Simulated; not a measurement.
C2H7GeN (SMILES C[C](=N)[GeH3])

```xyz
11

C    -0.7794    1.2781    0.1201
C    -0.4833   -0.1313    0.2054
N    -1.3605   -0.9639    0.6706
Ge    1.3252   -0.7193   -0.3943
H    -0.1053    1.9108    0.6894
H    -1.8544    1.5281    0.4884
H    -0.7474    1.6481   -0.9483
H    -1.0655   -1.9514    0.7524
H     2.0074   -1.3695    0.8368
H     2.0686    0.4803   -0.8931
H     1.0598   -1.7670   -1.5068
```

Theory: SCF r2SCAN, Gaussian basis.

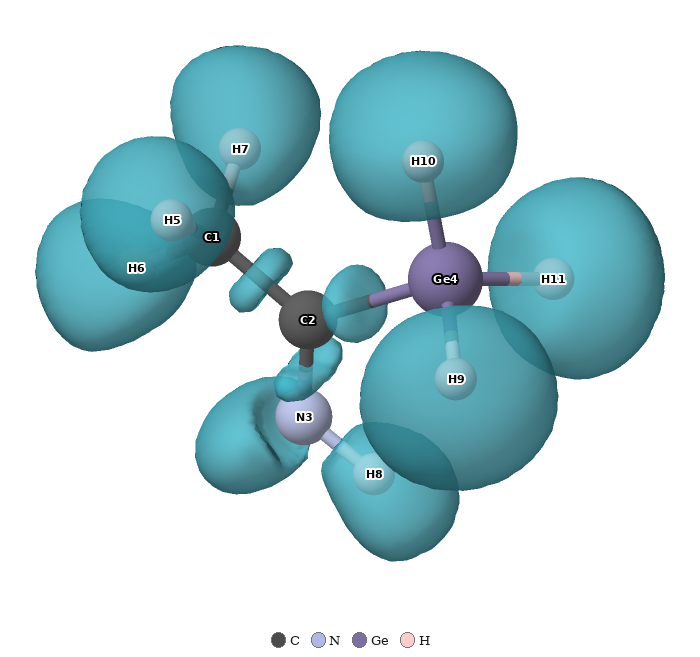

Figure 1. Isosurface of the ELF at 0.85 (cyan), seen at a tilt. Core shells and regions of very low density are left out.

**Where are the electrons localised?**

The surface consists of one region between bonded C–C atoms (shared pairs), one region between bonded C–N atoms (shared pairs), seven regions around hydrogen nuclei, one lobe of the valence shell of C pointing towards Ge (polar bonds) and one lobe on N, pointing away from the bonds (lone pairs).


C–N (1.30 Å): the ELF peaks at about 0.90 between the atoms, as expected for a covalent bond. C–C (1.44 Å): the ELF peaks at about 1 between the atoms: a covalent bond.

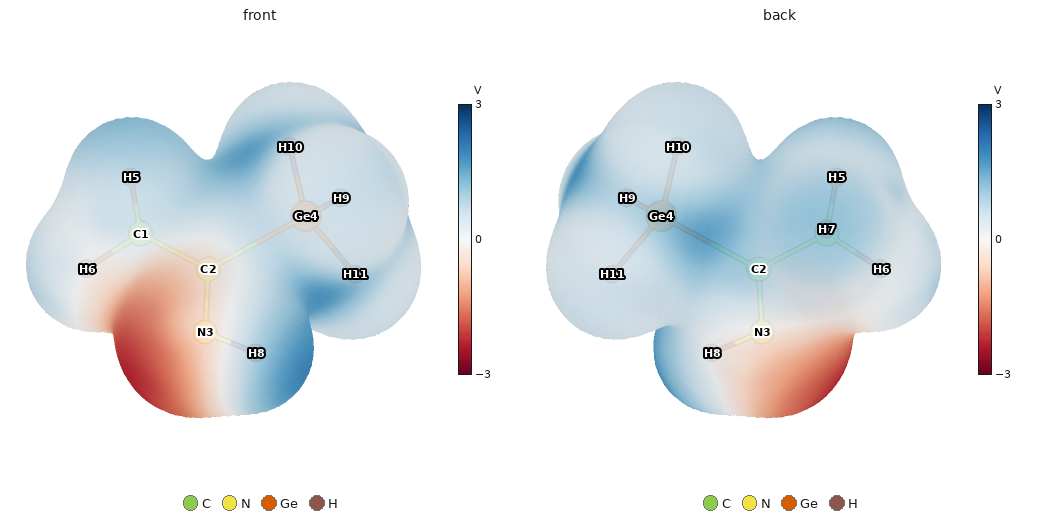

Figure 2. The electrostatic potential painted on the density surface at 0.004 e/bohr³, seen from the front and from behind; red is negative and blue positive.

**Where is the surface potential most negative and most positive?**

The most negative region (about −2.3 V) lies over N3, the most positive (about +1.9 V) over Ge4 and H8. N3 is a likely acceptor of a hydrogen bond.

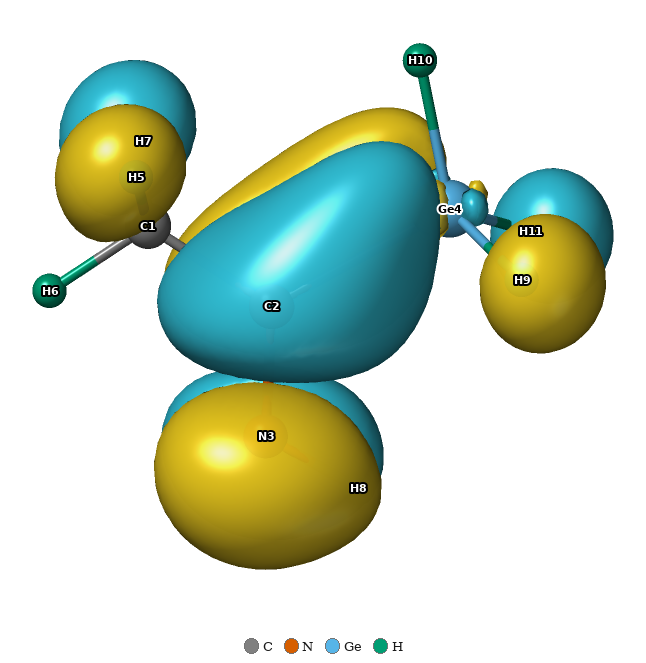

Figure 3. The LUMO at ±0.08 Å⁻³ᐟ² (yellow and cyan are the two phases), seen at a tilt.

**What is the character of this orbital?**

It lies mainly on N3 (about 35 %), C2 (about 35 %) and Ge4 (about 10 %); π-antibonding (π*) across N3–C2. Its energy is −1.32 eV.

Timing: the run behind this (11 atoms in its input) took 5.8 s of wall time on one thread of Arm Neoverse V2. The host was shared, and the program was a development build.
